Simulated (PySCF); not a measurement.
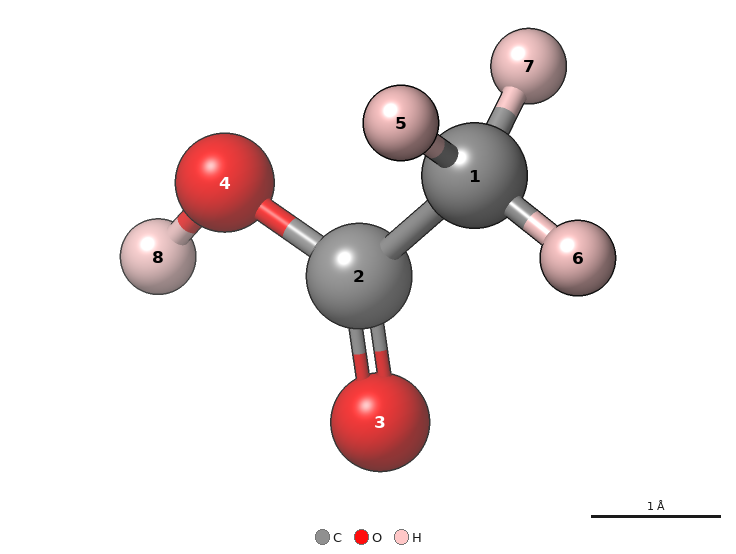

Orthographic view. Atoms fade into the background with distance from the viewer. The computed structure is the end point of a PBE0-D3(BJ)/def2-SVP optimisation. No frequency run is at hand to confirm it as a minimum.

Give the geometry as a Z-matrix, atoms in numerical order, with these reference atoms: 2 to 1; 3 to 2, 1; 4 to 2, 3, 1; 5 to 1, 2, 3; 6 to 1, 5, 2; 7 to 1, 6, 5; 8 to 4, 2, 3.

```
C  
C    1   1.499
O    2   1.202   1   125.9
O    2   1.343   3   122.4   1   179.6
H    1   1.099   2   110.1   3  -125.6
H    1   1.095   5   110.4   2  -121.2
H    1   1.100   6   109.9   5   118.0
H    4   0.970   2   106.2   3    -0.1
```

Run time: the PBE0-D3(BJ)/def2-SVP geometry optimisation behind this (8 atoms in its input) took 8.4 s (wall time) on one thread (processor not recorded).
